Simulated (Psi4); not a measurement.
**C2H6N (SMILES [CH2]CN) at U-wB97X/def2-SVPD**

What is the vertical ionisation energy of C2H6N at U-wB97X/def2-SVPD? 

The calculation is run with Psi4 1.11.

1 further run of the same task is left out (set aside as unsound or not needed).

## Step 1: The structure to begin with

C2H6N: 9 atoms, total charge 0, spin state doublet. As SMILES, `[CH2]CN`. Geometry: relaxed at GFN2-xTB. This is one conformer, not always the lowest.

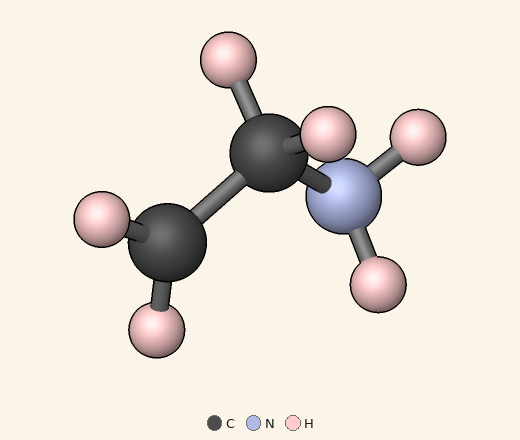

The structure, seen from a chosen angle (carbon dark grey, nitrogen light blue, hydrogen pink).

## Step 2: Energy and forces at U-wB97X/def2-SVPD

Contents of job.py:

```python
import psi4

psi4.set_memory('1600 MB')
psi4.set_num_threads(1)
psi4.set_output_file('psi4.out', False)

mol = psi4.geometry("""
0 2
C     -0.885650     0.477580    -0.756320
C      0.400520    -0.026820    -0.253930
N      0.263130    -0.719740     1.012570
H     -0.931840     0.958580    -1.712460
H     -1.781620     0.344610    -0.185660
H      1.127210     0.817220    -0.207220
H      0.837500    -0.740650    -0.972530
H      1.169750    -0.982500     1.381540
H     -0.198990    -0.128280     1.694020
units angstrom
symmetry c1
""")

psi4.set_options({
    'basis': 'def2-SVPD',
    'reference': 'uks',
    'puream': True,
    'e_convergence': 1e-09,
    'd_convergence': 1e-08,
    'scf_type': 'pk',
    'dft_radial_points': 99,
    'dft_spherical_points': 590,
    'maxiter': 200,
})

e, wfn = psi4.gradient("wb97x", return_wfn=True)
psi4.oeprop(wfn, "MULLIKEN_CHARGES", "QUADRUPOLE", "DIPOLE", title="WB97X")
print('gradient / Eh bohr^-1')
print(e.np.round(6))
print(f'energy = {wfn.energy():.10f} Eh')
```

Started as:

```console
python job.py
```

psi4.out:

```text
[...]
  Running in c1 symmetry.
[...]
  Nuclear repulsion =   76.742630235954934
[...]
  Multiplicity = 2
[...]
  Nalpha       = 13
  Nbeta        = 12
[...]
    Number of basis functions: 108
[...]
   @UKS iter   1:  -134.20239947323981   -4.42580e-01   5.21380e-03 DIIS/ADIIS
[...]
   @UKS iter  13:  -134.37540101601766   -9.12337e-12   5.95908e-09 DIIS
[...]
   @S^2 Observed:                7.547148274E-01
[...]
    Orbital Energies [Eh]
    ---------------------
    Alpha Occupied:
       1A    -14.389487     2A    -10.298977     3A    -10.269828
       4A     -1.010524     5A     -0.855176     6A     -0.719594
       7A     -0.611563     8A     -0.580911     9A     -0.535323
      10A     -0.496227    11A     -0.483581    12A     -0.352950
      13A     -0.301646
    Alpha Virtual:
      14A      0.104122    15A      0.126041    16A      0.143262
      17A      0.180773    18A      0.191218    19A      0.200391
      20A      0.214340    21A      0.246747    22A      0.261064
      23A      0.263741    24A      0.275225    25A      0.298580
[...]
  @UKS Final Energy:  -134.37540101601766
   => Energetics <=
    Nuclear Repulsion Energy =             76.7426302359549339
    One-Electron Energy =                -331.8532519947796118
    Two-Electron Energy =                 134.3662794576428894
    DFT Exchange-Correlation Energy =     -13.6310587148358913
    Empirical Dispersion Energy =           0.0000000000000000
    VV10 Nonlocal Energy =                  0.0000000000000000
    Total Energy =                       -134.3754010160176620
[...]
  -Total Gradient:
     Atom            X                  Y                   Z
    ------   -----------------  -----------------  -----------------
       1       -0.005973889040     0.001834527320    -0.001102232764
       2       -0.008507311333     0.001298427405    -0.002320822256
       3        0.000694201107     0.000669166025    -0.001437148519
       4        0.001596007223    -0.006990969191     0.012067107417
       5        0.013126974860     0.002129848080    -0.006928986223
       6        0.000079259986     0.000256247031     0.001178035423
       7       -0.000949718242     0.000343941799     0.003039268883
       8        0.000697391097     0.000617959353    -0.001997421443
       9       -0.000753354793    -0.000154056702    -0.002503640617
[...]
 Multipole Moments:
 ------------------------------------------------------------------------------------
     Multipole            Electronic (a.u.)      Nuclear  (a.u.)        Total (a.u.)
 ------------------------------------------------------------------------------------
 L = 1.  Multiply by 2.5417464519 to convert [e a0] to [Debye]
 Dipole X            :         -0.0851291            0.4515346            0.3664055
 Dipole Y            :         -0.4444288            0.8155955            0.3711667
 Dipole Z            :          0.3759170           -0.2672196            0.1086974
 Magnitude           :                                                    0.5327597
 L = 2.  Multiply by 1.3450342976 to convert [e a0^2] to [Debye ang]
 Quadrupole XX       :        -62.4637794           48.3858862          -14.0778932
 Quadrupole XY       :         21.5641402          -22.5828775           -1.0187373
[...]
  Mulliken Charges: (a.u.)
   Center  Symbol    Alpha    Beta     Spin     Total
       1     C     3.32961  2.20760  1.12201  0.46279
       2     C     2.72945  2.78906 -0.05962  0.48149
       3     N     3.57444  3.57343  0.00101 -0.14787
       4     H     0.60158  0.65558 -0.05400 -0.25717
       5     H     0.64578  0.72656 -0.08078 -0.37235
       6     H     0.55432  0.51803  0.03629 -0.07235
       7     H     0.56696  0.53458  0.03238 -0.10154
       8     H     0.50048  0.50105 -0.00057 -0.00152
       9     H     0.49739  0.49410  0.00328  0.00851
   Total alpha = 13.00000, Total beta = 12.00000, Total charge =  0.00000
```

The script printed:

```text
gradient / Eh bohr^-1
[[-5.9740e-03  1.8350e-03 -1.1020e-03]
 [-8.5070e-03  1.2980e-03 -2.3210e-03]
 [ 6.9400e-04  6.6900e-04 -1.4370e-03]
 [ 1.5960e-03 -6.9910e-03  1.2067e-02]
 [ 1.3127e-02  2.1300e-03 -6.9290e-03]
 [ 7.9000e-05  2.5600e-04  1.1780e-03]
 [-9.5000e-04  3.4400e-04  3.0390e-03]
 [ 6.9700e-04  6.1800e-04 -1.9970e-03]
 [-7.5300e-04 -1.5400e-04 -2.5040e-03]]
energy = -134.3754010160 Eh
```

Run time: 44 s. Hardware: 1 thread of Intel Xeon 6975P-C (Granite Rapids), shared host; peak memory 0.72 GiB.

## Step 3: The singlet cation, same level

Contents of c2h6n.xyz:

```xyz
9
C2H6N
C     -0.885650     0.477580    -0.756320
C      0.400520    -0.026820    -0.253930
N      0.263130    -0.719740     1.012570
H     -0.931840     0.958580    -1.712460
H     -1.781620     0.344610    -0.185660
H      1.127210     0.817220    -0.207220
H      0.837500    -0.740650    -0.972530
H      1.169750    -0.982500     1.381540
H     -0.198990    -0.128280     1.694020
```

Contents of c2h6n.py:

```python
import psi4

psi4.set_memory(1600000000)
psi4.set_num_threads(1)
psi4.core.set_output_file('output.dat', False)

with open('c2h6n.xyz') as f:
    atoms = ''.join(f.readlines()[2:])
mol = psi4.geometry('1 1\n' + atoms + 'symmetry c1')

psi4.set_options({
    'basis': 'def2-SVPD',
    'puream': True,
    'e_convergence': 1e-09,
    'd_convergence': 1e-08,
    'scf_type': 'pk',
    'dft_radial_points': 99,
    'dft_spherical_points': 590,
})

e_tot, wfn = psi4.gradient('wb97x', return_wfn=True)
psi4.oeprop(wfn, 'MAYER_INDICES', 'DIPOLE', 'MULLIKEN_CHARGES', title='WB97X')
print('gradient / Eh bohr^-1')
print(e_tot.np.round(6))
print(f'energy = {wfn.energy():.10f} Eh')
for k, v in sorted(psi4.core.scalar_variables().items()):
    print(f'{k:45s} {v:18.10f}')
```

Started as:

```console
python c2h6n.py
```

output.dat:

```text
[...]
  Running in c1 symmetry.
[...]
  Nuclear repulsion =   76.742630235954934
[...]
  Multiplicity = 1
[...]
  Nalpha       = 12
  Nbeta        = 12
[...]
    Number of basis functions: 108
[...]
   @RKS iter   1:  -133.96054902891913   -2.00729e-01   4.30495e-03 DIIS/ADIIS
[...]
   @RKS iter  14:  -134.06750811908657   -4.40536e-12   3.57048e-09 DIIS
[...]
    Orbital Energies [Eh]
    ---------------------
    Doubly Occupied:
       1A    -14.605422     2A    -10.646447     3A    -10.564730
       4A     -1.248013     5A     -1.126911     6A     -0.985846
       7A     -0.870311     8A     -0.833197     9A     -0.799675
      10A     -0.757072    11A     -0.735651    12A     -0.565612
[...]
  @RKS Final Energy:  -134.06750811908657
   => Energetics <=
    Nuclear Repulsion Energy =             76.7426302359549339
    One-Electron Energy =                -325.2490993480597581
    Two-Electron Energy =                 127.9044846572734002
    DFT Exchange-Correlation Energy =     -13.4655236642551568
    Empirical Dispersion Energy =           0.0000000000000000
    VV10 Nonlocal Energy =                  0.0000000000000000
    Total Energy =                       -134.0675081190865683
[...]
  -Total Gradient:
     Atom            X                  Y                   Z
    ------   -----------------  -----------------  -----------------
       1       -0.055051748921     0.018487402372    -0.002928170909
       2        0.043999749627     0.010816359224    -0.032326961864
       3       -0.005719138457    -0.015293103483     0.012442991378
       4        0.001570906739    -0.011175157605     0.015877893248
       5        0.017744858690     0.000877951797    -0.010732165529
       6       -0.000396543375    -0.007487945776     0.010612593033
       7       -0.002136438996    -0.003264489757     0.015551193595
       8       -0.000347139633     0.004111463416    -0.002166744153
       9        0.000345906701     0.002929102911    -0.006333035506
[...]
 Multipole Moments:
 ------------------------------------------------------------------------------------
     Multipole            Electronic (a.u.)      Nuclear  (a.u.)        Total (a.u.)
 ------------------------------------------------------------------------------------
 L = 1.  Multiply by 2.5417464519 to convert [e a0] to [Debye]
 Dipole X            :         -0.7154135            0.4515346           -0.2638788
 Dipole Y            :          0.2026949            0.8155955            1.0182904
 Dipole Z            :         -0.5485875           -0.2672196           -0.8158071
 Magnitude           :                                                    1.3311982
[...]
  Mulliken Charges: (a.u.)
   Center  Symbol    Alpha    Beta     Spin     Total
       1     C     2.67450  2.67450  0.00000  0.65100
       2     C     2.89839  2.89839  0.00000  0.20323
       3     N     3.54303  3.54303  0.00000 -0.08606
       4     H     0.51540  0.51540  0.00000 -0.03080
       5     H     0.56749  0.56749  0.00000 -0.13498
       6     H     0.41937  0.41937  0.00000  0.16126
       7     H     0.44382  0.44382  0.00000  0.11236
       8     H     0.46755  0.46755  0.00000  0.06489
       9     H     0.47044  0.47044  0.00000  0.05911
   Total alpha = 12.00000, Total beta = 12.00000, Total charge =  1.00000
[...]
```

The script printed:

```text
gradient / Eh bohr^-1
[[-0.055052  0.018487 -0.002928]
 [ 0.044     0.010816 -0.032327]
 [-0.005719 -0.015293  0.012443]
 [ 0.001571 -0.011175  0.015878]
 [ 0.017745  0.000878 -0.010732]
 [-0.000397 -0.007488  0.010613]
 [-0.002136 -0.003264  0.015551]
 [-0.000347  0.004111 -0.002167]
 [ 0.000346  0.002929 -0.006333]]
energy = -134.0675081191 Eh
CURRENT ENERGY                                   -134.0675081191
CURRENT REFERENCE ENERGY                         -134.0675081191
DD SOLVATION ENERGY                                 0.0000000000
DFT FUNCTIONAL TOTAL ENERGY                      -134.0675081191
DFT TOTAL ENERGY                                 -134.0675081191
DFT VV10 ENERGY                                     0.0000000000
DFT XC ENERGY                                     -13.4655236643
GRID ELECTRONS ALPHA                               11.9999997727
GRID ELECTRONS BETA                                11.9999997727
GRID ELECTRONS TOTAL                               23.9999995454
NUCLEAR REPULSION ENERGY                           76.7426302360
ONE-ELECTRON ENERGY                              -325.2490993481
PCM POLARIZATION ENERGY                             0.0000000000
PE ENERGY                                           0.0000000000
SCF ITERATION ENERGY                             -134.0675081191
SCF ITERATIONS                                     14.0000000000
SCF TOTAL ENERGY                                 -134.0675081191
TWO-ELECTRON ENERGY                               127.9044846573
XC GRID RADIAL POINTS                              99.0000000000
XC GRID SPHERICAL POINTS                          590.0000000000
XC GRID TOTAL POINTS                           500081.0000000000
```

Run time: 34 s. Hardware: 1 thread of Intel Xeon 6975P-C (Granite Rapids), shared host; peak memory 0.72 GiB.

## Step 4: Summary of results

Level: U-wB97X/def2-SVPD.

| quantity | value |
| --- | --- |
| doublet C2H6N: total energy | -134.37540 Eh |
| doublet C2H6N: dipole moment | 1.35 D |
| doublet C2H6N: HOMO energy (highest over α and β) | -8.21 eV |
| doublet C2H6N: LUMO energy (lowest over α and β) | 0.83 eV |
| doublet C2H6N: ⟨S²⟩ | 0.755 |
| doublet C2H6N: largest force on an atom | 0.771 eV/Å |
| singlet cation: total energy | -134.06751 Eh |
| singlet cation: HOMO energy | -15.39 eV |
| singlet cation: LUMO energy | -8.28 eV |
| singlet cation: HOMO–LUMO gap | 7.11 eV |
| singlet cation: largest force on an atom | 2.990 eV/Å |
| vertical ionisation energy (to the singlet cation) | 8.378 eV |

In words: The vertical ionisation energy comes to 8.38 eV (808 kJ/mol). The largest force (doublet C2H6N) is 0.77 eV/Å: the shape isn't a stationary point for this species at this level. Only the singlet of the ionised species was computed; a triplet could lie lower.
